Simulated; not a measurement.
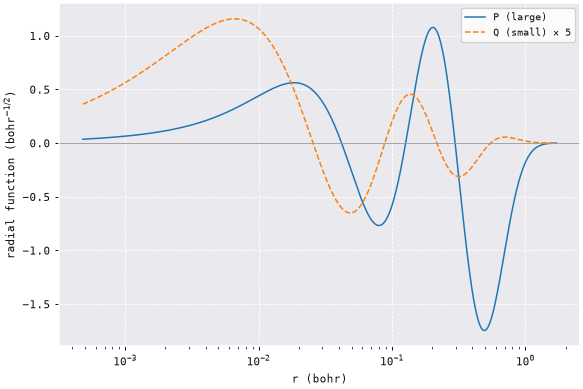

System: the rutherfordium ion Rf³⁸⁺, configuration [Kr] 4d10 4f14 5s2 5p4 (5p1/2: 1, 5p3/2: 3). Theory: Dirac Kohn-Sham, BLYP, spin-unpolarised, spherical densities, finite nucleus (computed with the in-house radial solver).

The plot shows the large and small radial components of one occupied spinor.

Which spinor (n, l, j) is it?

Answer. It is 5p1/2. The spinor has κ = 1: the large component has l = 1 and 3 radial nodes (r = 0.0419, 0.127 and 0.297 bohr), the small one has l = 0. The small component carries 0.23 % of the norm; ⟨r⟩ = 0.497 bohr and the eigenvalue is −1562 eV. The nodes of P give n − l − 1 and its extent picks the shell; Q has as many nodes as P for κ < 0 and one more for κ > 0.

Time and hardware: the run behind this took 0.17 s on one thread (processor not recorded).
